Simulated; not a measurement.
# Scatterers in a linear W chain

Wanted: T(E), conductance and thermopower of the chain with each of a few defects.

Method: DFT PBE, plane waves, PAW; relaxation of a chain's period, in the first sound run; inputs show where later runs differ.

**1. The starting structure**

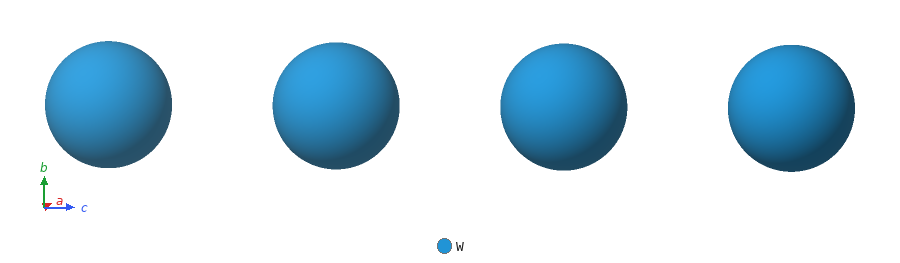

The cell as given, from the side, with the c axis across the page (tungsten blue). 1×1×3 cells are drawn. Some periodic images of atoms are drawn too.

The cell holds 1 atom: 1 W. Its edges and angles: a = 7.500 Å, b = 7.500 Å, c = 3.013 Å, α = 90.0°, β = 90.0°, γ = 90.0°. Vacuum lies along a and b. The structure's axis is c.

**2. The relaxed wire**

Band widths follow the bond lengths, so the chain is relaxed first. The atoms and the third cell vector are free; the box across stays fixed as vacuum. Moments are seeded so that a magnetic state can form if it lies lower. A Fermi-Dirac smearing is set since the result may be a metal. The pressure printed is a third of the stress's trace over the whole box, vacuum included; only the stress along the axis is relaxed.

input.yaml

```yaml
crystal:
  lattice:
    - [7.5, 0.0, 0.0]
    - [0.0, 7.5, 0.0]
    - [0.0, 0.0, 3.0132]
  atoms:
    - { symbol: W, position: [0.5, 0.5, 0.0], spin: 2.0 }
magnetization:
  spin_polarized: true
kpoints:
  mp_grid: { grid: [1, 1, 27] }
scf:
  occupations: { method: fermi_dirac, width: 0.05 }
hamiltonian:
  xc: pbe
relax:
  cell: { fix: [a, b, alpha, beta, gamma] }
  max_steps: 60
```

Run with:

```sh
dft run input.yaml --threads 4 --pin off --max-ram 8192MiB --backend cpu --events-out ev --progress --plain --runs-dir out
```

Numbers of over 12 decimals in the logs are rounded to 6 here.

The log of the run:

```text
Engine: dft, aarch64-unknown-linux-gnu
Pseudopotentials: kind: paw
Pseudopotential: W, paw, valence charge 14, recommended cutoff 420 eV (normal), W.paw
Functional definition: PBE
  parameter kappa = 0.804
  parameter beta = 0.066725
  exchange = pbe_x(kappa = kappa, mu = beta*pi^2/3)
  correlation = pbe_c(beta = beta)
Crystal: 1 atoms, lattice volume = 169.493 Å³
Basis set: ecut = 420 eV, 3323 PW (Γ), exchange–correlation on 108×108×48 points (8 copies of the dense FFT grid, shifted against one another)
Bands: 12, of which v1, the nominal top of the filled ones, is band 7 counted from 1 (6 counted from 0)
Symmetry: 16 space group operations
Space group: P4/mmm (ITA 123), of the structure as read, at distance tolerance 5.5e-5 Å
Magnetic group: BNS 123.339 (UNI 999), of the structure as read, at distance tolerance 5.5e-5 Å
k-points: 14 of 27
Non-local potential: W, projectors of the file, l = 0: 3, l = 1: 2, l = 2: 2, l = 3: 1
PAW form: soft (Blöchl's): semilocal exchange-correlation on the pseudo side does not see the compensation charge
PAW one-centre angular grid: W, 590 points (default); XC on 64 Gauss nodes
Initial density: superposition of atomic densities (neutral atoms: chi_scale 0, normalization atom)
Starting moments: Σ|m| = 2 μB on 1 of 1 site
Initial wavefunctions: pseudopotential atomic-orbital guess
Functional: x = pbe(κ = 0.804, μ = 0.219515), c = pbe(β = 0.066725)
iter 1 solved again at ethr=2.50e-3 eV; its pass at ethr=3.10e-3 eV (dr2=3.50e-1 eV) is discarded
SCF iter   1: F=—  HF=-10377.407496 eV  |F-HF|=—  |Δ(HF+E_count)|=         —  Δρ=1.26e-2 (↑5.89e-3 ↓1.26e-2)  dr2=3.57e-1  dr2_m=1.05e-1  M=2.446 μB ∫|m|=2.446 μB  β_m=0.30  ethr=2.50e-3  ⟨swp⟩=1.0  Hψ=2381  notcnv=0
Mixer restart at iter 1: flushing history
preconditioner: auto → LDOS  [metal: Δε(μ)=0.050 eV  Ē_g=3.305 eV  σ=0.050 eV  W_gap=0.24  n_scr=12 (ndim 8)  ℏωp=7.0 eV  f_vac=0.606  D(μ)=5.45/eV (n_scr^D=42)]
spin=Collinear: LDOS preconditioning applied to the charge; magnetization (m = ρ↑ − ρ↓) channel mixes plain (no charge-response kernel on spin).
SCF iter   2: F=—  HF=-10377.445741 eV  |F-HF|=—  |Δ(HF+E_count)|=   3.82e-2  Δρ=9.43e-3 (↑6.07e-3 ↓9.43e-3)  dr2=1.58e-1  dr2_m=7.77e-2  M=2.594 μB ∫|m|=2.594 μB  β_m=0.64  ethr=2.50e-3  ⟨swp⟩=1.5  Hψ=370  notcnv=0
SCF iter   3: F=—  HF=-10377.892143 eV  |F-HF|=—  |Δ(HF+E_count)|=         —  Δρ=1.53e-2 (↑1.53e-2 ↓1.29e-2)  dr2=1.03e-1  dr2_m=2.78e-1  M=4.028 μB ∫|m|=4.028 μB  β_m=1.00  ethr=1.13e-3  ⟨swp⟩=3.0  Hψ=705  notcnv=0
Mixer restart at iter 3: flushing history
SCF iter   4: F=—  HF=-10377.936932 eV  |F-HF|=—  |Δ(HF+E_count)|=   4.48e-2  Δρ=2.97e-3 (↑2.97e-3 ↓2.20e-3)  dr2=2.26e-2  dr2_m=5.29e-3  M=4.263 μB ∫|m|=4.263 μB  β_m=0.64  ethr=3.57e-4  ⟨swp⟩=2.8  Hψ=809  notcnv=0  defer=8
SCF iter   5: F=—  HF=-10377.939987 eV  |F-HF|=—  |Δ(HF+E_count)|=   3.05e-3  Δρ=1.92e-3 (↑1.70e-3 ↓1.92e-3)  dr2=8.67e-4  dr2_m=4.78e-3  M=4.363 μB ∫|m|=4.363 μB  β_m=0.75  ethr=1.61e-4  ⟨swp⟩=2.4  Hψ=721  notcnv=0  defer=10
SCF iter   6: F=—  HF=-10377.944467 eV  |F-HF|=—  |Δ(HF+E_count)|=   4.48e-3  Δρ=8.91e-4 (↑8.17e-4 ↓8.91e-4)  dr2=1.35e-4  dr2_m=1.08e-3  M=4.403 μB ∫|m|=4.403 μB  β_m=0.88  ethr=6.19e-6  ⟨swp⟩=2.1  Hψ=623  notcnv=0  defer=11
SCF iter   7: F=—  HF=-10377.946323 eV  |F-HF|=—  |Δ(HF+E_count)|=   1.86e-3  Δρ=4.95e-4 (↑4.95e-4 ↓4.48e-4)  dr2=2.50e-5  dr2_m=3.40e-4  M=4.458 μB ∫|m|=4.458 μB  β_m=0.94  ethr=9.64e-7  ⟨swp⟩=2.4  Hψ=641  notcnv=0  defer=11
SCF iter   8: F=—  HF=-10377.946751 eV  |F-HF|=—  |Δ(HF+E_count)|=   4.28e-4  Δρ=3.87e-4 (↑3.87e-4 ↓3.44e-4)  dr2=2.39e-5  dr2_m=2.04e-4  M=4.501 μB ∫|m|=4.501 μB  β_m=0.55  ethr=1.79e-7  ⟨swp⟩=2.3  Hψ=621  notcnv=0  defer=11
SCF iter   9: F=-10377.947163 eV  HF=-10377.947152 eV  |F-HF|=1.10e-5  |Δ(HF+E_count)|=   4.02e-4  Δρ=1.37e-4 (↑1.37e-4 ↓1.13e-4)  dr2=1.58e-5  dr2_m=1.88e-5  M=4.587 μB ∫|m|=4.587 μB  β_m=0.85  ethr=1.71e-7  ⟨swp⟩=3.5  Hψ=777  notcnv=0  defer=11
SCF iter  10: F=-10377.947187 eV  HF=-10377.947178 eV  |F-HF|=8.94e-6  |Δ(HF+E_count)|=   2.58e-5  Δρ=4.91e-5 (↑4.91e-5 ↓4.72e-5)  dr2=7.49e-7  dr2_m=3.33e-6  M=4.596 μB ∫|m|=4.596 μB  β_m=0.92  ethr=1.13e-7  ⟨swp⟩=2.4  Hψ=612  notcnv=0  defer=11
SCF iter  11: F=-10377.947192 eV  HF=-10377.947192 eV  |F-HF|=1.70e-7  |Δ(HF+E_count)|=   1.39e-5  Δρ=3.27e-5 (↑3.27e-5 ↓2.74e-5)  dr2=1.43e-7  dr2_m=1.38e-6  M=4.609 μB ∫|m|=4.609 μB  β_m=0.96  ethr=5.35e-9  ⟨swp⟩=3.5  Hψ=718  notcnv=0  defer=11
SCF iter  12: F=-10377.947193 eV  HF=-10377.947193 eV  |F-HF|=2.48e-8  |Δ(HF+E_count)|=   9.46e-7  Δρ=8.70e-6 (↑8.70e-6 ↓7.63e-6)  dr2=1.59e-8  dr2_m=1.01e-7  M=4.604 μB ∫|m|=4.604 μB  β_m=0.91  ethr=1.02e-9  ⟨swp⟩=3.4  Hψ=698  notcnv=0  defer=11
SCF iter  13: F=-10377.947193 eV  HF=-10377.947193 eV  |F-HF|=1.18e-9  |Δ(HF+E_count)|=   6.10e-8  Δρ=2.17e-6 (↑2.17e-6 ↓2.02e-6)  dr2=1.25e-9  dr2_m=6.61e-9  M=4.605 μB ∫|m|=4.605 μB  β_m=0.96  ethr=1.14e-10  ⟨swp⟩=2.3  Hψ=557  notcnv=0  defer=11
SCF iter  14: F=-10377.947193 eV  HF=-10377.947193 eV  |F-HF|=2.53e-10  |Δ(HF+E_count)|=   4.51e-9  Δρ=4.01e-7 (↑4.01e-7 ↓3.54e-7)  dr2=7.70e-11  dr2_m=2.05e-10  M=4.605 μB ∫|m|=4.605 μB  ethr=8.93e-12  ⟨swp⟩=1.1  Hψ=1012  notcnv=0
at 1 of the mixer's solves, the last at iteration 8, it left a direction of its history that read negative out of its fit and stepped the other way along it
SCF 1 converged in 14 iterations: F = -10377.947193 eV  dr2 = 7.70e-11
  greatest PAW one-centre occupation: 1.000 electrons in one spin orbital (limit 2), on the W atom at site 0 (counted from 0), in its partial waves of l = 0
relax step   1: F+E_penalty+E_count = -10377.94719322 eV  Δ(F+E_penalty+E_count) = +0.000e0 eV  max|allowed force component| = 0.000e0 eV/Å  Δτ_max = 0.0000 Å  P = -1.013 GPa  Ω = 169.493 Å³  fix = [a, b, alpha, beta, gamma]  reactions: a -0.145, b -0.145 GPa  (14 SCF iters, dr2 threshold 1.00e-7 eV, accepted)
Crystal: 1 atoms, lattice volume = 161.673 Å³
Basis set: ecut = 420 eV, 3145 PW (Γ), exchange–correlation on 108×108×48 points (8 copies of the dense FFT grid, shifted against one another)
Initial density: handed on by an earlier stage of this run
Starting moments: Σ|m| = 2 μB on 1 of 1 site; this step starts from the density that it was given
Initial wavefunctions: those handed on with the density
iter 1 solved again at ethr=5.91e-5 eV; its pass at ethr=3.10e-3 eV (dr2=8.27e-3 eV) is discarded
[...]
SCF iter  10: F=-10378.365919 eV  HF=-10378.365919 eV  |F-HF|=1.36e-10  |Δ(HF+E_count)|=   3.55e-8  Δρ=1.22e-6 (↑1.22e-6 ↓5.86e-7)  dr2=1.27e-9  dr2_m=9.09e-10  M=2.985 μB ∫|m|=2.985 μB  ethr=1.38e-10  ⟨swp⟩=2.1  Hψ=1074  notcnv=0
SCF 3 converged in 10 iterations: F = -10378.365919 eV  dr2 = 1.27e-9
relax step   3: F+E_penalty+E_count = -10378.36591854 eV  Δ(F+E_penalty+E_count) = -2.359e-1 eV  max|allowed force component| = 0.000e0 eV/Å  Δτ_max = 0.0000 Å  P = -1.788 GPa  Ω = 153.410 Å³  energy of the carried Pulay correction = +5.304e-4 eV  fix = [a, b, alpha, beta, gamma]  reactions: a -0.169, b -0.169 GPa  (10 SCF iters, dr2 threshold 1.00e-7 eV, accepted)
[...]
relax step   4: F+E_penalty+E_count = -10378.67958167 eV  Δ(F+E_penalty+E_count) = -3.137e-1 eV  max|allowed force component| = 0.000e0 eV/Å  Δτ_max = 0.0000 Å  P = -2.135 GPa  Ω = 145.147 Å³  energy of the carried Pulay correction = +8.392e-4 eV  fix = [a, b, alpha, beta, gamma]  reactions: a -0.220, b -0.220 GPa  (9 SCF iters, dr2 threshold 1.00e-7 eV, accepted)
[...]
relax step   5: F+E_penalty+E_count = -10378.96081455 eV  Δ(F+E_penalty+E_count) = -2.812e-1 eV  max|allowed force component| = 0.000e0 eV/Å  Δτ_max = 0.0000 Å  P = -2.225 GPa  Ω = 136.885 Å³  energy of the carried Pulay correction = +1.178e-3 eV  fix = [a, b, alpha, beta, gamma]  reactions: a -0.232, b -0.232 GPa  (30 SCF iters, dr2 threshold 1.00e-7 eV, accepted)
[...]
relax step   6: F+E_penalty+E_count = -10379.12413765 eV  Δ(F+E_penalty+E_count) = -1.633e-1 eV  max|allowed force component| = 0.000e0 eV/Å  Δτ_max = 0.0000 Å  P = -0.059 GPa  Ω = 128.622 Å³  energy of the carried Pulay correction = +1.551e-3 eV  fix = [a, b, alpha, beta, gamma]  reactions: a -0.231, b -0.231 GPa  (11 SCF iters, dr2 threshold 1.00e-7 eV, accepted)
[...]
relax step   7: F+E_penalty+E_count = -10379.12440007 eV  Δ(F+E_penalty+E_count) = -2.624e-4 eV  max|allowed force component| = 0.000e0 eV/Å  Δτ_max = 0.0000 Å  P = -0.166 GPa  Ω = 128.984 Å³  energy of the carried Pulay correction = +1.534e-3 eV  fix = [a, b, alpha, beta, gamma]  reactions: a -0.231, b -0.231 GPa  (11 SCF iters, dr2 threshold 1.00e-7 eV, accepted)
Basis set: ecut = 420 eV, 2511 PW (Γ), exchange–correlation on 108×108×32 points (8 copies of the dense FFT grid, shifted against one another)
Initial wavefunctions: pseudopotential atomic-orbital guess (no wavefunctions were taken with the density)
iter 1 solved again at ethr=1.04e-7 eV; its pass at ethr=3.10e-3 eV (dr2=1.46e-5 eV) is discarded
SCF iter   1: F=—  HF=-10379.123828 eV  |F-HF|=—  |Δ(HF+E_count)|=         —  Δρ=5.56e-5 (↑5.56e-5 ↓5.56e-5)  dr2=2.25e-6  dr2_m=6.46e-12  M=0.000 μB ∫|m|=0.000 μB  β_m=0.65  ethr=1.04e-7  ⟨swp⟩=3.6  Hψ=3086  notcnv=0
preconditioner: auto → LDOS  [metal: Δε(μ)=0.063 eV  Ē_g=5.235 eV  σ=0.050 eV  W_gap=0.30  n_scr=8 (ndim 8)  ℏωp=8.0 eV  f_vac=0.625  D(μ)=2.96/eV (n_scr^D=20)]
spin=Collinear: LDOS preconditioning applied to the charge; magnetization (m = ρ↑ − ρ↓) channel mixes plain (no charge-response kernel on spin).
SCF iter   2: F=—  HF=-10379.123827 eV  |F-HF|=—  |Δ(HF+E_count)|=   1.24e-6  Δρ=2.00e-5 (↑2.00e-5 ↓1.99e-5)  dr2=3.33e-7  dr2_m=2.86e-12  M=0.000 μB ∫|m|=0.000 μB  β_m=0.61  ethr=1.61e-8  ⟨swp⟩=2.0  Hψ=536  notcnv=0
SCF iter   3: F=—  HF=-10379.123828 eV  |F-HF|=—  |Δ(HF+E_count)|=   2.80e-7  Δρ=3.56e-6 (↑3.56e-6 ↓3.55e-6)  dr2=1.75e-8  dr2_m=8.83e-13  M=0.000 μB ∫|m|=0.000 μB  β_m=0.72  ethr=2.38e-9  ⟨swp⟩=2.6  Hψ=544  notcnv=0
SCF iter   4: F=—  HF=-10379.123828 eV  |F-HF|=—  |Δ(HF+E_count)|=   9.77e-8  Δρ=9.55e-7 (↑9.50e-7 ↓9.55e-7)  dr2=1.92e-9  dr2_m=2.98e-13  M=0.000 μB ∫|m|=0.000 μB  β_m=0.81  ethr=1.25e-10  ⟨swp⟩=2.0  Hψ=424  notcnv=0
SCF iter   5: F=—  HF=-10379.123828 eV  |F-HF|=—  |Δ(HF+E_count)|=   4.35e-9  Δρ=2.81e-7 (↑2.79e-7 ↓2.81e-7)  dr2=2.50e-10  dr2_m=8.55e-14  M=0.000 μB ∫|m|=0.000 μB  β_m=0.84  ethr=1.37e-11  ⟨swp⟩=2.1  Hψ=447  notcnv=0
SCF iter   6: F=—  HF=-10379.123828 eV  |F-HF|=—  |Δ(HF+E_count)|=   8.01e-9  Δρ=8.97e-8 (↑8.77e-8 ↓8.97e-8)  dr2=1.11e-11  dr2_m=3.47e-14  M=0.000 μB ∫|m|=0.000 μB  β_m=0.86  ethr=1.78e-12  ⟨swp⟩=2.0  Hψ=426  notcnv=0
SCF iter   7: F=-10379.123828 eV  HF=-10379.123828 eV  |F-HF|=7.28e-12  |Δ(HF+E_count)|=  8.37e-11  Δρ=2.50e-8 (↑2.48e-8 ↓2.50e-8)  dr2=6.55e-13  dr2_m=5.81e-15  M=0.000 μB ∫|m|=0.000 μB  ethr=1.00e-12  ⟨swp⟩=4.3  Hψ=1291  notcnv=0
the starting moments were not kept: the SCF closed with an absolute magnetisation of 1.5e-6 μB, where they sum to 2 μB in size (1 site). That is at most 0.1 of that sum. Measured as dr2_m measures the in/out step, that magnetisation stands 5.6e-13 eV from none, at or under the dr2_threshold of 1.0e-11 eV: it is no larger than a step whose dr2_m would equal this threshold.
SCF 8 converged in 7 iterations: F = -10379.123828 eV  dr2 = 6.55e-13
relax step   8: F+E_penalty+E_count = -10379.12382760 eV  Δ(F+E_penalty+E_count) = +5.725e-4 eV  max|allowed force component| = 0.000e0 eV/Å  Δτ_max = 0.0000 Å  P = -0.170 GPa  Ω = 128.984 Å³  fix = [a, b, alpha, beta, gamma]  reactions: a -0.234, b -0.234 GPa  stress off target by 4.33e-2 GPa on what of the cell is left free  SCF on the basis re-selected at this cell (its energy is not comparable with the rows above)  (7 SCF iters)
basis re-selected at this cell: Δ(F+E_penalty+E_count) = +5.725e-4 eV, ΔP = -0.004 GPa vs the last step (what re-selecting the basis moved, of the pressure what is left beyond the Pulay correction that the steps carried, after the strain that the cell walked since its last selection, with what the two solves' SCF thresholds leave and, on support functions, any second-order correction that the steps lacked; it is no measure of the basis error at this ecutwfc). The dense FFT grid was sized anew with the basis: this SCF ran on 54×54×16 points, the steps before it on 54×54×24, so part of this shift can come from that change (see relax.cell in the input reference). [rest of the remark cut]
SCF converged after 7 iterations
Magnetization: 0.0000 μB (7.0000 up, 7.0000 down)
Absolute magnetization: 0.0000 μB (∫|ρ↑−ρ↓|, with the PAW one-centre terms)
Spin contamination: 0.0000 ħ² per cell (⟨S²⟩ above its minimum at these occupations)
Per-site moments (μB) at R_I (Å): [(8.715323656059563e-7, 0.945882)]
Free energy (F): -10379.123828 eV
Harris-Foulkes:  -10379.123828 eV  (|F-HF|=7.28e-12)
Internal energy: -10379.100189 eV  (E = F + TS)
E sigma→0 (E₀):  -10379.112008 eV
Entropy (-TS):   -0.023638 eV (-23.638 meV/atom)
Fermi energy:    -1.338717 eV
--- Per-component energies (eV) ---
  E_band       = -403.685230
  E_kinetic    = 445.741417
  E_local      = -2919.809223  (includes V_loc(G=0)·N_el)
  E_nonlocal   = 6.672472
  E_hartree    = 1210.700818
  E_xc         = -261.468049
  E_vxc        = -231.490145  (∫ρ·V_xc dr)
  E_paw        = -8563.764541  (= ΣΔE_a)
  E_vpaw       = -126.201320  (= ΣTr[D̂ρ^β])
  E_aug_tail   = -0.000061  (compensation charges beyond the density's cutoff)
  E_ewald      = -297.173022
  E_smearing   = -0.023638  (= −TS)
  E_closure    = -0.000000  (closes the sum)
  Σ components = -10379.123828   (vs F -10379.123828, Δ=0.00e0)
--- Forces (eV/Å), atoms counted from 1 ---
  atom   1  W      0.00000000     0.00000000     0.00000000
  max |Σ_I F_I| component: 1.01e-28 eV/Å
--- Stress (GPa, compression-positive) ---
       -0.233798       0.000000       0.000000
        0.000000      -0.233798       0.000000
        0.000000       0.000000      -0.043330
  P = ⅓ Tr σ = -0.1703 GPa (-1.703 kbar)
--- Relaxed structure (7 steps of the walk, 7 accepted, 1 SCFs on fresh bases) ---
  F+E_penalty+E_count = -10379.12382760 eV   max|allowed force component| = 0.000e0 eV/Å   (the final SCF, on the basis selected at the relaxed cell)
  cell:  # Å, volume = 128.9839 Å³
    - [7.5, 0.0, 0.0]
    - [0.0, 7.5, 0.0]
    - [0.0, 0.0, 2.293047]
  atoms:
    - { symbol: W, position: [0.5, 0.5, 0.0] }
```

Run time: 13 s. Hardware: 4 threads of Arm Neoverse V1, shared host; peak memory 0.45 GiB; 46 s of CPU time.

Relaxation path:

```csv
step,energy less that of the first step (eV),largest force component (eV/Å),pressure (GPa),volume (Å³)
1,0.0000,0.0000,-1.01,169.49
2,-0.1828,0.0000,-1.52,161.67
3,-0.4187,0.0000,-1.79,153.41
4,-0.7324,0.0000,-2.14,145.15
5,-1.0136,0.0000,-2.22,136.88
6,-1.1769,0.0000,-0.06,128.62
7,-1.1772,0.0000,-0.17,128.98
8*,-1.1766,0.0000,-0.17,128.98
```

Relaxation steps marked * repeat the geometry before them on a plane-wave basis chosen anew for their cell, so energy and pressure can jump there.

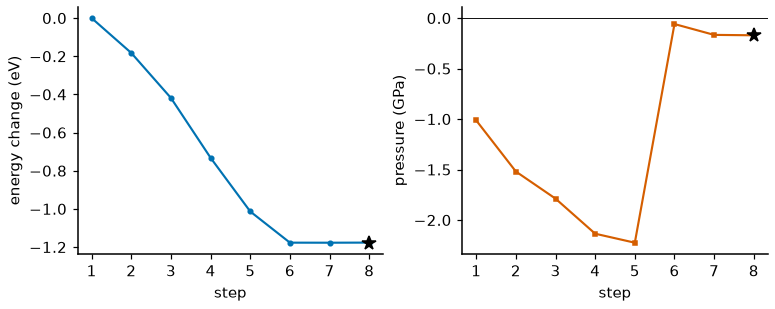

Energy and pressure along the relaxation. Stars mark steps on a basis chosen anew.

```csv
cell as run,before,after,change
c (Å),3.013,2.293,-23.9 %
```

The relaxed structure:

```cif
data_structure
_symmetry_space_group_name_H-M 'P 1'
_symmetry_Int_Tables_number 1
_cell_length_a 7.5000
_cell_length_b 7.5000
_cell_length_c 2.2930
_cell_angle_alpha 90.000
_cell_angle_beta 90.000
_cell_angle_gamma 90.000
_cell_volume 128.98
loop_
_atom_site_label
_atom_site_type_symbol
_atom_site_fract_x
_atom_site_fract_y
_atom_site_fract_z
_atom_site_occupancy
W1 W 0.50000 0.50000 0.00000 1
```

Numbers from this step:

```
energy at zero smearing    : -10379.1120 eV
cell length along the wire : 2.293 Å
```

The cell's length comes to 2.293 Å with no moment. That is -24 % against the start, more than a small adjustment.

The cell shrank by 23.9 % in its periodic edges.

(Continued in part 2 of 4.)

[Logs are printed without paths, hosts, clocks, repeated set-up lines and the standing remarks that a program may print on its own settings, such as how far it seeks lower states.]

[Hosts, paths, dates, database ids (printed as entryN), source tags and the programs' standing remarks are cut or masked in the printed files.]
